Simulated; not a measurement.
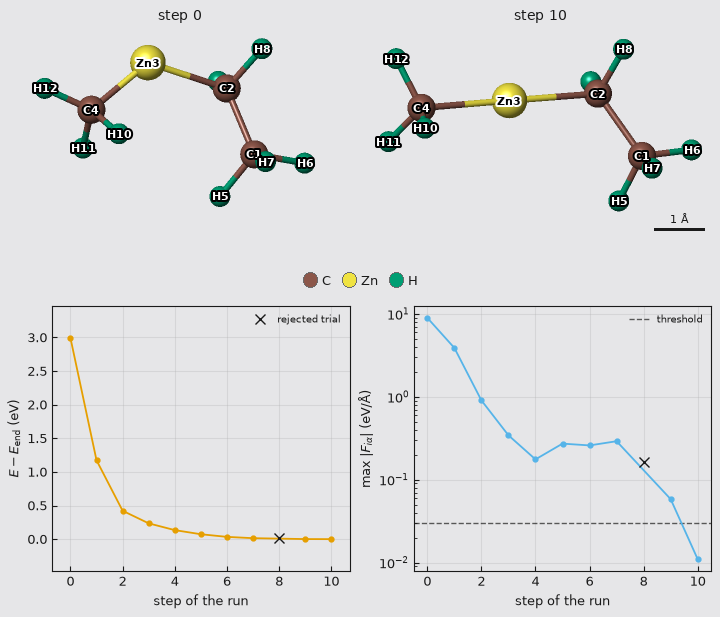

First and last geometry of a relaxation of C₃H₈Zn (coarse preliminary run), with the history of the run. The picture is a ball-and-stick view, seen at a tilt.

The start comes from a force field.

These are results of RKS PBE-D4/def2-SVP, not measurements.

Input file:
```yaml
crystal:
  periodic: [false, false, false]
  atoms:
    - {symbol: C, position_ang: [-0.898400, 1.224400, 0.287000]}
    - {symbol: C, position_ang: [-0.490600, 0.059200, 1.070200]}
    - {symbol: Zn, position_ang: [0.795300, -1.056300, 0.443500]}
    - {symbol: C, position_ang: [1.294500, -1.206000, -1.072500]}
    - {symbol: H, position_ang: [-1.336700, 0.931100, -0.726700]}
    - {symbol: H, position_ang: [-1.746800, 1.821200, 0.826900]}
    - {symbol: H, position_ang: [-0.062700, 1.957100, 0.115700]}
    - {symbol: H, position_ang: [-0.047900, 0.401700, 2.048500]}
    - {symbol: H, position_ang: [-1.331400, -0.619800, 1.269300]}
    - {symbol: H, position_ang: [1.636000, -0.210500, -1.269400]}
    - {symbol: H, position_ang: [0.281400, -1.372800, -1.633900]}
    - {symbol: H, position_ang: [1.984300, -1.984400, -1.324700]}
basis:
  gaussian: {orbitals: def2-SVP}
hamiltonian: {xc: pbe, dispersion: d4}
relax: {f_tol: 0.03, max_steps: 200}
```

Q: Read the history and describe the run.

A: It converged. The atom that moves furthest after the best rigid fit is H11 (1.21 Å). By element the largest moves are H 1.21 Å, Zn 0.76 Å, C 0.64 Å. Near-neighbour distances that change, for instance: Zn3–C4 1.603 → 1.950 Å, C2–Zn3 1.814 → 1.961 Å, C1–C2 1.462 → 1.536 Å, C1–H6 1.169 → 1.113 Å. Bond angles that change, for instance: C2–Zn3–C4 127.2° → 179.7°, Zn3–C4–H10 100.7° → 111.3°, Zn3–C4–H12 119.4° → 111.6°. After 9 accepted moves (10 points after the start) the energy has fallen by 2.993 eV. Largest force component: 9 eV/Å at the start, 0.011 eV/Å at the end. The line search rejected the trial step at point 8 of the run, counted from 0. The run took of the order of 80 core-seconds on a shared host.
